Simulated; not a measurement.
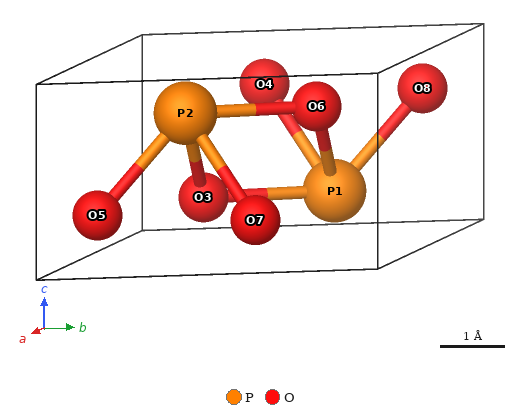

The starting structure (ball-and-stick view of the cell of the calculation, seen slightly off an axis; atoms are numbered from 1 in the order of the input). Near neighbours in the crystal (not all of them lie inside the picture): P has 9 O at 2.13 to 2.17 Å; O has 3 P at 2.13 to 2.17 Å.

## Geometry relaxation, with input and output: PO$_{3}$ (part 1 of 3)

System: PO$_{3}$ (P6₃/m, 8 atoms in the cell).
Method: DFT PBE, scalar-relativistic, plane waves, PAW.

The structure was made by swapping elements on the sites of another compound; it need not be a known phase. The run did not end well. It belongs to a series of runs on one base structure; here: LaBr3 type (P6_3/m, No. 176). Figures and captions count atoms from 1; the log counts them from 0 in places.

## Output
```
Engine: dft, aarch64-unknown-linux-gnu
Pseudopotentials: kind: paw
Pseudopotential: P, paw, valence charge 5, recommended cutoff 420 eV (normal), P.paw
Pseudopotential: O, paw, valence charge 6, recommended cutoff 420 eV (normal), O.paw
Functional definition: PBE
  parameter kappa = 0.804
  parameter beta = 0.06672455060314922
  exchange = pbe_x(kappa = kappa, mu = beta*pi^2/3)
  correlation = pbe_c(beta = beta)
Crystal: 8 atoms, lattice volume = 80.533 Å³
Basis set: ecut = 420 eV, 1565 PW (Γ), exchange–correlation on 80×80×48 points (8 copies of the dense FFT grid, shifted against one another)
Bands: 33, of which v1, the nominal top of the filled ones, is band 23 counted from 1 (22 counted from 0)
Symmetry: 12 space group operations
Space group: P63/m (ITA 176), of the structure as read, at distance tolerance 4.3e-5 Å
Magnetic group: BNS 176.143 (UNI 1373), of the structure as read, at distance tolerance 4.3e-5 Å
k-points: 32 of 216
Non-local potential: P, projectors of the file, l = 0: 2, l = 1: 2, l = 2: 2
Non-local potential: O, projectors of the file, l = 0: 2, l = 1: 2, l = 2: 1
PAW form: soft (Blöchl's): semilocal exchange-correlation on the pseudo side does not see the compensation charge
PAW one-centre angular grid: P, 110 points (default); XC on 64 Gauss nodes
PAW one-centre angular grid: O, 110 points (default); XC on 64 Gauss nodes
Initial density: superposition of atomic densities (chi_scale 0.1, normalization cell, long waves kept (reshape's long-wave potential 0.11 eV rms))
Starting moments: Σ|m| = 2.28 μB on 6 of 8 sites
Initial wavefunctions: pseudopotential atomic-orbital guess
Functional: x = pbe(κ = 0.804, μ = 0.2195149727645171), c = pbe(β = 0.06672455060314922)
SCF iter   1: F=—  HF=-4900.157481 eV  |F-HF|=—  |Δ(HF+E_count)|=         —  Δρ=4.45e-2 (↑4.45e-2 ↓3.58e-2)  dr2=6.23e0  dr2_m=9.11e-2  M=2.009 μB ∫|m|=2.180 μB  β_m=1.00  ethr=3.10e-3  ⟨swp⟩=6.4  Hψ=9970  notcnv=0  defer=29
preconditioner: auto → Kerker (q_TF=auto, 2.485 Å⁻¹)  [metal: Δε(μ)=0.022 eV  Ē_g=12.719 eV  σ=0.100 eV  W_gap=0.12  n_scr=26 (ndim 8)  ℏωp=28.1 eV  f_vac=0.037  D(μ)=6.29/eV (n_scr^D=68)]
spin=Collinear: Kerker preconditioning applied to the charge; magnetization (m = ρ↑ − ρ↓) channel mixes plain (no charge-response kernel on spin).
SCF iter   2: F=—  HF=-4899.160853 eV  |F-HF|=—  |Δ(HF+E_count)|=   9.97e-1  Δρ=2.39e-2 (↑2.39e-2 ↓2.03e-2)  dr2=1.81e0  dr2_m=1.48e-2  M=2.016 μB ∫|m|=2.236 μB  β_m=1.00  ethr=3.10e-3  ⟨swp⟩=3.7  Hψ=4223  notcnv=0  defer=64
SCF iter   3: F=—  HF=-4898.812674 eV  |F-HF|=—  |Δ(HF+E_count)|=   3.48e-1  Δρ=1.13e-2 (↑1.13e-2 ↓1.12e-2)  dr2=1.82e-1  dr2_m=3.83e-3  M=2.063 μB ∫|m|=2.293 μB  β_m=1.00  ethr=3.10e-3  ⟨swp⟩=3.9  Hψ=3803  notcnv=0  defer=64
SCF iter   4: F=—  HF=-4898.773956 eV  |F-HF|=—  |Δ(HF+E_count)|=   3.87e-2  Δρ=2.04e-3 (↑1.90e-3 ↓2.04e-3)  dr2=8.10e-3  dr2_m=8.21e-4  M=2.065 μB ∫|m|=2.312 μB  β_m=1.00  ethr=3.97e-4  ⟨swp⟩=2.1  Hψ=4067  notcnv=0  defer=64
SCF iter   5: F=—  HF=-4898.781293 eV  |F-HF|=—  |Δ(HF+E_count)|=   7.34e-3  Δρ=1.43e-3 (↑1.13e-3 ↓1.43e-3)  dr2=2.54e-3  dr2_m=1.45e-4  M=2.065 μB ∫|m|=2.318 μB  β_m=0.30  ethr=1.76e-5  ⟨swp⟩=2.5  Hψ=3385  notcnv=0  defer=64
Mixer restart at iter 5: flushing history
spin-set hold released at iteration 5 (site moments contracting): the magnetisation degrees of freedom join the quasi-Newton model from the next iteration; the mixer history was flushed
SCF iter   6: F=—  HF=-4898.786759 eV  |F-HF|=—  |Δ(HF+E_count)|=   5.47e-3  Δρ=1.20e-3 (↑8.66e-4 ↓1.20e-3)  dr2=1.82e-3  dr2_m=1.51e-4  M=2.065 μB ∫|m|=2.319 μB  β_m=0.65  ethr=5.52e-6  ⟨swp⟩=1.0  Hψ=2048  notcnv=0  defer=64
SCF iter   7: F=—  HF=-4898.792883 eV  |F-HF|=—  |Δ(HF+E_count)|=   6.12e-3  Δρ=3.77e-4 (↑2.61e-4 ↓3.77e-4)  dr2=3.17e-4  dr2_m=4.61e-5  M=2.065 μB ∫|m|=2.322 μB  β_m=0.82  ethr=3.95e-6  ⟨swp⟩=2.0  Hψ=3148  notcnv=0  defer=64
SCF iter   8: F=—  HF=-4898.793014 eV  |F-HF|=—  |Δ(HF+E_count)|=   1.31e-4  Δρ=1.77e-4 (↑1.60e-4 ↓1.77e-4)  dr2=1.35e-4  dr2_m=3.24e-7  M=2.065 μB ∫|m|=2.322 μB  β_m=0.75  ethr=6.89e-7  ⟨swp⟩=2.3  Hψ=3331  notcnv=0  defer=64
SCF iter   9: F=—  HF=-4898.793017 eV  |F-HF|=—  |Δ(HF+E_count)|=   3.32e-6  Δρ=7.92e-5 (↑6.05e-5 ↓7.92e-5)  dr2=2.68e-5  dr2_m=1.62e-6  M=2.065 μB ∫|m|=2.322 μB  β_m=0.87  ethr=2.93e-7  ⟨swp⟩=2.3  Hψ=3085  notcnv=0  defer=64
SCF iter  10: F=—  HF=-4898.793028 eV  |F-HF|=—  |Δ(HF+E_count)|=   1.02e-5  Δρ=4.08e-5 (↑3.10e-5 ↓4.08e-5)  dr2=6.54e-6  dr2_m=4.32e-7  M=2.065 μB ∫|m|=2.322 μB  β_m=0.94  ethr=5.83e-8  ⟨swp⟩=2.5  Hψ=3293  notcnv=0  defer=64
iter 11 did not close the SCF: its close was put off for a magnetic moment that had not settled (scf_convergence_deferred on its scf_iter line)
SCF iter  11: F=-4898.793030 eV  HF=-4898.793030 eV  |F-HF|=3.26e-8  |Δ(HF+E_count)|=   2.14e-6  Δρ=6.90e-6 (↑5.73e-6 ↓6.90e-6)  dr2=9.21e-8  dr2_m=1.30e-8  M=2.065 μB ∫|m|=2.322 μB  β_m=0.97  ethr=2.17e-10  ⟨swp⟩=12.7  Hψ=13764  notcnv=0
iter 12 did not close the SCF: its close was put off until two iterations running show no level that it waits for move by more than its bar (scf_convergence_deferred on its scf_iter line)
SCF iter  12: F=-4898.793030 eV  HF=-4898.793030 eV  |F-HF|=3.05e-9  |Δ(HF+E_count)|=   5.18e-8  Δρ=1.57e-6 (↑1.57e-6 ↓1.30e-6)  dr2=5.14e-9  dr2_m=4.78e-10  M=2.065 μB ∫|m|=2.322 μB  β_m=0.98  ethr=2.00e-10  ⟨swp⟩=2.8  Hψ=7469  notcnv=0
SCF iter  13: F=-4898.793030 eV  HF=-4898.793030 eV  |F-HF|=1.34e-10  |Δ(HF+E_count)|=   4.80e-9  Δρ=3.42e-7 (↑1.71e-7 ↓3.42e-7)  dr2=8.30e-11  dr2_m=2.75e-11  M=2.065 μB ∫|m|=2.322 μB  ethr=1.12e-11  ⟨swp⟩=1.2  Hψ=5983  notcnv=0
SCF 1 converged in 13 iterations: F = -4898.793030 eV  dr2 = 8.30e-11
  greatest PAW one-centre occupation: 0.886 electrons in one spin orbital (limit 2), on the O atom at site 5 (counted from 0), in its partial waves of l = 0
relax step   1: F+E_penalty+E_count = -4898.79302982 eV  Δ(F+E_penalty+E_count) = +0.000e0 eV  max|allowed force component| = 1.783e0 eV/Å  Δτ_max = 0.0000 Å  P = -27.906 GPa  Ω = 80.533 Å³  (13 SCF iters, dr2 threshold 1.00e-7 eV, accepted)
Crystal: 8 atoms, lattice volume = 74.627 Å³
Basis set: ecut = 420 eV, 1443 PW (Γ), exchange–correlation on 80×80×48 points (8 copies of the dense FFT grid, shifted against one another)
Initial density: handed on by an earlier stage of this run
Starting moments: Σ|m| = 2.28 μB on 6 of 8 sites; this step starts from the density that it was given
Initial wavefunctions: those handed on with the density
iter 1 solved again at ethr=5.04e-4 eV; its pass at ethr=3.10e-3 eV (dr2=2.32e-1 eV) is discarded
SCF iter   1: F=—  HF=-4900.439363 eV  |F-HF|=—  |Δ(HF+E_count)|=         —  Δρ=1.30e-2 (↑1.30e-2 ↓1.08e-2)  dr2=2.33e-1  dr2_m=1.85e-2  M=2.014 μB ∫|m|=2.229 μB  β_m=0.30  ethr=5.04e-4  ⟨swp⟩=2.0  Hψ=12467  notcnv=0
preconditioner: auto → Kerker (q_TF=auto, 2.517 Å⁻¹)  [metal: Δε(μ)=0.035 eV  Ē_g=13.325 eV  σ=0.100 eV  W_gap=0.19  n_scr=14 (ndim 8)  ℏωp=29.2 eV  f_vac=0.054  D(μ)=3.38/eV (n_scr^D=32)]
spin=Collinear: Kerker preconditioning applied to the charge; magnetization (m = ρ↑ − ρ↓) channel mixes plain (no charge-response kernel on spin).
SCF iter   2: F=—  HF=-4900.402686 eV  |F-HF|=—  |Δ(HF+E_count)|=   3.67e-2  Δρ=7.76e-3 (↑7.76e-3 ↓5.78e-3)  dr2=5.41e-2  dr2_m=9.69e-3  M=2.021 μB ∫|m|=2.232 μB  β_m=0.45  ethr=5.04e-4  ⟨swp⟩=2.0  Hψ=2660  notcnv=0
SCF iter   3: F=—  HF=-4900.402201 eV  |F-HF|=—  |Δ(HF+E_count)|=   4.85e-4  Δρ=2.78e-3 (↑2.78e-3 ↓1.96e-3)  dr2=4.48e-3  dr2_m=1.56e-3  M=2.030 μB ∫|m|=2.236 μB  β_m=0.72  ethr=1.18e-4  ⟨swp⟩=2.5  Hψ=3512  notcnv=0
SCF iter   4: F=—  HF=-4900.404310 eV  |F-HF|=—  |Δ(HF+E_count)|=   2.11e-3  Δρ=3.36e-4 (↑3.21e-4 ↓3.36e-4)  dr2=2.83e-4  dr2_m=1.13e-5  M=2.030 μB ∫|m|=2.233 μB  β_m=0.86  ethr=9.74e-6  ⟨swp⟩=2.7  Hψ=3693  notcnv=0
SCF iter   5: F=—  HF=-4900.404326 eV  |F-HF|=—  |Δ(HF+E_count)|=   1.59e-5  Δρ=1.37e-4 (↑1.37e-4 ↓1.31e-4)  dr2=9.87e-5  dr2_m=3.98e-7  M=2.030 μB ∫|m|=2.233 μB  β_m=0.93  ethr=6.14e-7  ⟨swp⟩=2.4  Hψ=3359  notcnv=0
SCF iter   6: F=—  HF=-4900.404323 eV  |F-HF|=—  |Δ(HF+E_count)|=   2.76e-6  Δρ=3.90e-5 (↑3.60e-5 ↓3.90e-5)  dr2=1.32e-5  dr2_m=7.30e-8  M=2.030 μB ∫|m|=2.232 μB  β_m=0.97  ethr=2.14e-7  ⟨swp⟩=2.2  Hψ=3204  notcnv=0
SCF iter   7: F=—  HF=-4900.404324 eV  |F-HF|=—  |Δ(HF+E_count)|=   1.08e-6  Δρ=1.35e-5 (↑1.33e-5 ↓1.35e-5)  dr2=9.94e-7  dr2_m=6.28e-9  M=2.030 μB ∫|m|=2.232 μB  β_m=0.98  ethr=2.86e-8  ⟨swp⟩=2.2  Hψ=3129  notcnv=0
iter 8 did not close the SCF: its close was put off until two iterations running show no level that it waits for move by more than its bar (scf_convergence_deferred on its scf_iter line)
SCF iter   8: F=-4900.404325 eV  HF=-4900.404325 eV  |F-HF|=5.90e-8  |Δ(HF+E_count)|=   6.77e-7  Δρ=3.98e-6 (↑3.38e-6 ↓3.98e-6)  dr2=3.64e-8  dr2_m=1.33e-9  M=2.030 μB ∫|m|=2.232 μB  β_m=0.99  ethr=1.74e-9  ⟨swp⟩=7.1  Hψ=9603  notcnv=0
iter 9 did not close the SCF: its close was put off until two iterations running show no level that it waits for move by more than its bar (scf_convergence_deferred on its scf_iter line)
SCF iter   9: F=-4900.404325 eV  HF=-4900.404325 eV  |F-HF|=2.39e-9  |Δ(HF+E_count)|=   6.44e-8  Δρ=7.43e-7 (↑7.43e-7 ↓7.17e-7)  dr2=8.99e-10  dr2_m=3.02e-11  M=2.030 μB ∫|m|=2.232 μB  β_m=1.00  ethr=7.91e-11  ⟨swp⟩=1.5  Hψ=6076  notcnv=0
SCF iter  10: F=-4900.404325 eV  HF=-4900.404325 eV  |F-HF|=1.79e-10  |Δ(HF+E_count)|=   2.51e-9  Δρ=1.47e-7 (↑1.47e-7 ↓1.43e-7)  dr2=5.24e-11  dr2_m=1.16e-12  M=2.030 μB ∫|m|=2.232 μB  ethr=1.95e-12  ⟨swp⟩=1.0  Hψ=5964  notcnv=0
SCF 2 converged in 10 iterations: F = -4900.404325 eV  dr2 = 5.24e-11
  greatest PAW one-centre occupation: 0.885 electrons in one spin orbital (limit 2), on the O atom at site 7 (counted from 0), in its partial waves of l = 0
relax step   2: F+E_penalty+E_count = -4900.40432510 eV  Δ(F+E_penalty+E_count) = -1.611e0 eV  max|allowed force component| = 1.608e0 eV/Å  Δτ_max = 0.0591 Å  P = -19.444 GPa  Ω = 74.627 Å³  energy of the carried Pulay correction = +3.418e-2 eV  (10 SCF iters, dr2 threshold 8.00e-7 eV, accepted)
[... from here on the SCF iterations and repeated set-up lines of each step are left out, up to the last step ...]
SCF 3 converged in 8 iterations: F = -4901.863018 eV  dr2 = 2.91e-8
relax step   3: F+E_penalty+E_count = -4901.86301750 eV  Δ(F+E_penalty+E_count) = -1.459e0 eV  max|allowed force component| = 1.442e0 eV/Å  Δτ_max = 0.0654 Å  P = -7.058 GPa  Ω = 69.778 Å³  energy of the carried Pulay correction = +6.426e-2 eV  (8 SCF iters, dr2 threshold 8.00e-7 eV, accepted)
SCF 4 converged in 10 iterations: F = -4903.285941 eV  dr2 = 6.78e-9
relax step   4: F+E_penalty+E_count = -4903.28594140 eV  Δ(F+E_penalty+E_count) = -1.423e0 eV  max|allowed force component| = 9.692e-1 eV/Å  Δτ_max = 0.0704 Å  P = +6.787 GPa  Ω = 67.168 Å³  energy of the carried Pulay correction = +8.128e-2 eV  (10 SCF iters, dr2 threshold 8.00e-7 eV, accepted)
SCF 5 converged in 9 iterations: F = -4904.805588 eV  dr2 = 8.33e-9
relax step   5: F+E_penalty+E_count = -4904.80558753 eV  Δ(F+E_penalty+E_count) = -1.520e0 eV  max|allowed force component| = 7.352e-1 eV/Å  Δτ_max = 0.0543 Å  P = +16.059 GPa  Ω = 67.343 Å³  energy of the carried Pulay correction = +8.012e-2 eV  (9 SCF iters, dr2 threshold 8.00e-7 eV, accepted)
SCF 6 converged in 10 iterations: F = -4905.809757 eV  dr2 = 5.79e-11
relax step   6: F+E_penalty+E_count = -4905.80975709 eV  Δ(F+E_penalty+E_count) = -1.004e0 eV  max|allowed force component| = 6.095e-1 eV/Å  Δτ_max = 0.0564 Å  P = +18.853 GPa  Ω = 70.351 Å³  energy of the carried Pulay correction = +6.061e-2 eV  (10 SCF iters, dr2 threshold 8.00e-7 eV, accepted)
SCF 7 converged in 8 iterations: F = -4906.444951 eV  dr2 = 1.17e-8
relax step   7: F+E_penalty+E_count = -4906.44495057 eV  Δ(F+E_penalty+E_count) = -6.352e-1 eV  max|allowed force component| = 2.104e-1 eV/Å  Δτ_max = 0.0583 Å  P = +7.783 GPa  Ω = 77.311 Å³  energy of the carried Pulay correction = +1.833e-2 eV  (8 SCF iters, dr2 threshold 8.00e-7 eV, accepted)
SCF 8 converged in 8 iterations: F = -4906.514669 eV  dr2 = 1.38e-10
relax step   8: F+E_penalty+E_count = -4906.51466881 eV  Δ(F+E_penalty+E_count) = -6.972e-2 eV  max|allowed force component| = 9.684e-2 eV/Å  Δτ_max = 0.0482 Å  P = -2.383 GPa  Ω = 83.905 Å³  energy of the carried Pulay correction = -1.842e-2 eV  (8 SCF iters, dr2 threshold 8.00e-7 eV, accepted)
SCF 9 converged in 7 iterations: F = -4906.557672 eV  dr2 = 7.87e-7
relax step   9: F+E_penalty+E_count = -4906.55767173 eV  Δ(F+E_penalty+E_count) = -4.300e-2 eV  max|allowed force component| = 6.475e-3 eV/Å  Δτ_max = 0.0438 Å  P = +0.226 GPa  Ω = 81.386 Å³  energy of the carried Pulay correction = -4.730e-3 eV  (7 SCF iters, dr2 threshold 8.00e-7 eV, accepted)
SCF 10 converged in 6 iterations: F = -4906.557398 eV  dr2 = 2.76e-7
relax step  10: F+E_penalty+E_count = -4906.55739755 eV  Δ(F+E_penalty+E_count) = +2.742e-4 eV  max|allowed force component| = 4.441e-4 eV/Å  Δτ_max = 0.0079 Å  P = +0.043 GPa  Ω = 81.676 Å³  energy of the carried Pulay correction = -6.327e-3 eV  (6 SCF iters, dr2 threshold 8.00e-7 eV, accepted)
SCF 11 converged in 8 iterations: F = -4907.054556 eV  dr2 = 5.06e-10
relax step  11: F+E_penalty+E_count = -4907.05455645 eV  Δ(F+E_penalty+E_count) = -4.972e-1 eV  max|allowed force component| = 8.963e-2 eV/Å  Δτ_max = 0.0000 Å  P = +6.579 GPa  Ω = 81.676 Å³  stress off target by 9.62e0 GPa  SCF on the basis re-selected at this cell (its energy is not comparable with the rows above)  (8 SCF iters)
SCF 12 converged in 7 iterations: F = -4907.326299 eV  dr2 = 9.43e-9
relax step  12: F+E_penalty+E_count = -4907.32629924 eV  Δ(F+E_penalty+E_count) = -2.717e-1 eV  max|allowed force component| = 1.561e-1 eV/Å  Δτ_max = 0.0530 Å  P = +3.859 GPa  Ω = 87.704 Å³  energy of the carried Pulay correction = -4.447e-2 eV  (7 SCF iters, dr2 threshold 8.00e-7 eV, accepted)
SCF 13 converged in 7 iterations: F = -4907.440787 eV  dr2 = 2.72e-9
relax step  13: F+E_penalty+E_count = -4907.44078705 eV  Δ(F+E_penalty+E_count) = -1.145e-1 eV  max|allowed force component| = 2.589e-2 eV/Å  Δτ_max = 0.0487 Å  P = +1.247 GPa  Ω = 94.881 Å³  energy of the carried Pulay correction = -1.270e-1 eV  (7 SCF iters, dr2 threshold 8.00e-7 eV, accepted)
SCF 14 converged in 7 iterations: F = -4907.418189 eV  dr2 = 4.21e-9
relax step  14: F+E_penalty+E_count = -4907.41818935 eV  Δ(F+E_penalty+E_count) = +2.260e-2 eV  max|allowed force component| = 3.497e-2 eV/Å  Δτ_max = 0.0273 Å  P = -0.309 GPa  Ω = 97.877 Å³  energy of the carried Pulay correction = -1.606e-1 eV  (7 SCF iters, dr2 threshold 8.00e-7 eV, accepted)
SCF 15 converged in 6 iterations: F = -4907.708592 eV  dr2 = 2.36e-9
relax step  15: F+E_penalty+E_count = -4907.70859161 eV  Δ(F+E_penalty+E_count) = -2.904e-1 eV  max|allowed force component| = 1.351e-2 eV/Å  Δτ_max = 0.0000 Å  P = +2.583 GPa  Ω = 97.877 Å³  stress off target by 3.61e0 GPa  SCF on the basis re-selected at this cell (its energy is not comparable with the rows above)  (6 SCF iters)
SCF 16 converged in 6 iterations: F = -4907.766643 eV  dr2 = 1.33e-8
relax step  16: F+E_penalty+E_count = -4907.76664328 eV  Δ(F+E_penalty+E_count) = -5.805e-2 eV  max|allowed force component| = 4.879e-2 eV/Å  Δτ_max = 0.0211 Å  P = +1.671 GPa  Ω = 102.217 Å³  energy of the carried Pulay correction = -2.410e-2 eV  (6 SCF iters, dr2 threshold 8.00e-7 eV, accepted)
SCF 17 converged in 8 iterations: F = -4907.774855 eV  dr2 = 1.10e-10
relax step  17: F+E_penalty+E_count = -4907.77485508 eV  Δ(F+E_penalty+E_count) = -8.212e-3 eV  max|allowed force component| = 1.195e-2 eV/Å  Δτ_max = 0.0384 Å  P = +0.462 GPa  Ω = 110.063 Å³  energy of the carried Pulay correction = -9.198e-2 eV  (8 SCF iters, dr2 threshold 8.00e-7 eV, accepted)
SCF 18 converged in 6 iterations: F = -4907.751526 eV  dr2 = 1.63e-8
```

Timing: the PBE cell relaxation behind this (8 atoms in its input) was stopped at its time limit after 5.9 min of wall time on one thread of Arm Neoverse V2, with a peak memory of 0.5 GiB. Command: `dft run input.yaml --threads 1 --pin off --max-ram 2560MiB --backend cpu --events-out ev --progress --plain --runs-dir out`. The host was shared, so the time is rough. The program was a development build.
